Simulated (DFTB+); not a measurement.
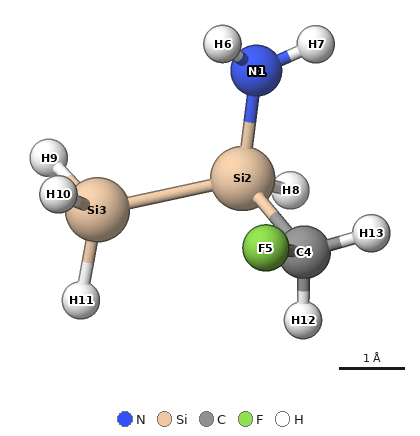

*The input geometry (ball-and-stick view, seen at a tilt; atoms are numbered from 1 in the order of the input).*

## Run report: CH₈FNSi₂, energy and gradient calculation

The run: energy and gradient calculation of CH₈FNSi₂, SMILES N[SiH]([SiH3])CF. Method and program: GFN1-xTB, R-SCC, dispersion built in (DFTB+ 25.1).

The geometry comes from this level: GFN2-xTB.

The input (dftb_in.hsd):
```
Geometry = GenFormat {
  <<< "start.gen"
}

Hamiltonian = xTB {
  Method = "GFN1-xTB"
  SCCTolerance = 0.0001
}

Analysis {
  PrintForces = Yes
}

Options {
  WriteResultsTag = Yes
}

ParserOptions {
  ParserVersion = 14
}
```

File start.gen:
```
13 C
N Si C F H
   1  1     -1.353120      0.094920      1.353510
   2  2     -0.508510     -0.412500     -0.062800
   3  2      1.656840     -0.949870      0.529400
   4  3     -0.483140      0.951740     -1.436110
   5  4      0.317400      2.009170     -1.030520
   6  5     -0.895590      0.711370      2.006170
   7  5     -2.331900      0.332620      1.298750
   8  5     -1.384630     -1.444600     -0.639810
   9  5      1.687180     -2.022120      1.528490
  10  5      2.406670      0.174470      1.098150
  11  5      2.424140     -1.429680     -0.625300
  12  5     -0.066540      0.603480     -2.383850
  13  5     -1.468800      1.381010     -1.636080
```

Run on 1 thread of Intel Xeon (Emerald Rapids), 192 GiB of memory available, shared host.

Run as:
```bash
dftb+ > dftb.out
```

The program's output:
```
|  DFTB+ development version (commit: a23bfb2)

Reading input file 'dftb_in.hsd'
Parser version: 14

--------------------------------------------------------------------------------

Processed input in HSD format written to 'dftb_pin.hsd'

Starting initialization...
--------------------------------------------------------------------------------
OpenMP threads:              1
Chosen random seed:          50892252
Current stacksize:           unlimited
Mode:                        Static calculation
Self consistent charges:     Yes
SCC-tolerance:                 0.100000E-03
Max. scc iterations:                    100
Shell resolved Hubbard:      Yes
Spin polarisation:           No
Nr. of up electrons:            16.000000
Nr. of down electrons:          16.000000
Periodic boundaries:         No
Electronic solver:           Relatively robust
Mixer:                       Broyden mixer
Mixing parameter:                  0.200000
Nr. of chrg. vec. in memory:            100
Max. SCC-cycles:                        100
tblite library version:      0.3.0
-> parametrization:          GFN1-xTB
-> repulsion:                Yes
-> dispersion:               Yes
-> halogen bonding:          Yes
-> electrostatics:           Yes
   -> isotropic:             Yes
   -> anisotropic:           No
   -> third-order:           Yes
Electronic temperature:              0.950045E-03 H      0.258520E-01 eV
Initial charges:             Set automatically (system chrg:   0.000E+00)
Included shells:             N:  s, p
                            Si:  s, p, d
                             C:  s, p
                             F:  s, p
                             H:  s, s2
Extra options:
                             Mulliken analysis
                             Force calculation
Force type                   original

--------------------------------------------------------------------------------

***  Geometry step: 0

 iSCC Total electronic   Diff electronic      SCC error
    1   -0.18569043E+02    0.00000000E+00    0.13905092E+01
    2   -0.18617067E+02   -0.18569043E+02    0.97968888E+00
    3   -0.18624331E+02   -0.48023273E-01    0.31860421E+00
    4   -0.18636659E+02   -0.72640279E-02    0.19970072E+00
    5   -0.18643518E+02   -0.12328625E-01    0.41372655E-01
    6   -0.18644411E+02   -0.68590366E-02    0.13185110E-01
    7   -0.18644455E+02   -0.89239027E-03    0.71534507E-02
    8   -0.18644474E+02   -0.44336036E-04    0.22324343E-02
    9   -0.18644476E+02   -0.19519325E-04    0.44958463E-03
   10   -0.18644476E+02   -0.16063533E-05    0.30987874E-03
   11   -0.18644476E+02   -0.36393203E-07    0.17703728E-03
   12   -0.18644476E+02   -0.72219599E-08    0.13269554E-04

Total Energy:                      -18.5031953720 H         -503.4976 eV
Extrapolated to 0K:                -18.5031953720 H         -503.4976 eV
Total Mermin free energy:          -18.5031953720 H         -503.4976 eV
Force related energy:              -18.5031953720 H         -503.4976 eV

--------------------------------------------------------------------------------
--------------------------------------------------------------------------------
SCC                                    +       0.02 ( 58.2%)       0.01 ( 57.7%)
--------------------------------------------------------------------------------
Missing                                +       0.01 ( 41.8%)       0.01 ( 42.3%)
Total                                  =       0.03 (100.0%)       0.03 (100.0%)
--------------------------------------------------------------------------------
```

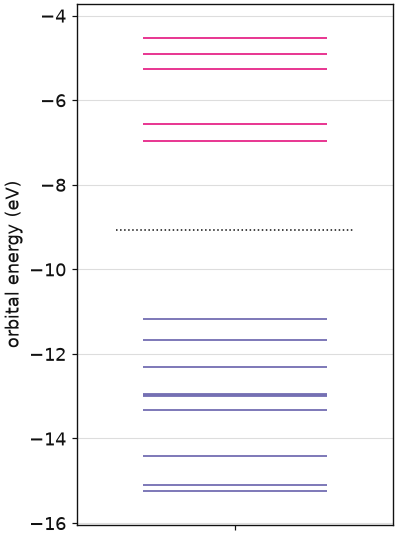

*Orbital energies near the frontier; the dotted line parts filled from empty levels, and levels within 0.02 eV of each other stand side by side.*

Highest filled −11.17 eV, lowest empty −6.96 eV, 4.21 eV apart.

Results in brief:

```json
{"quantity": "outcome", "value": "converged"}
{"quantity": "Mermin free energy", "value": "−18.503195 hartree"}
{"quantity": "basis functions", "value": "46"}
{"quantity": "largest force", "value": "0.537 eV/Å"}
{"quantity": "HOMO", "value": "−11.17 eV"}
{"quantity": "LUMO", "value": "−6.96 eV"}
{"quantity": "dipole moment", "value": "2.31 D"}
{"quantity": "peak memory", "value": "0.071 GiB"}
```

Notes:

Settings chosen away from the usual ones: scf_conv.

Timing: the DFTB+ run behind this (13 atoms in its input) needed 0.06 s of wall time on one thread of Intel Xeon Platinum 8559C (Emerald Rapids). The machine was shared with other jobs, which can slow a run.
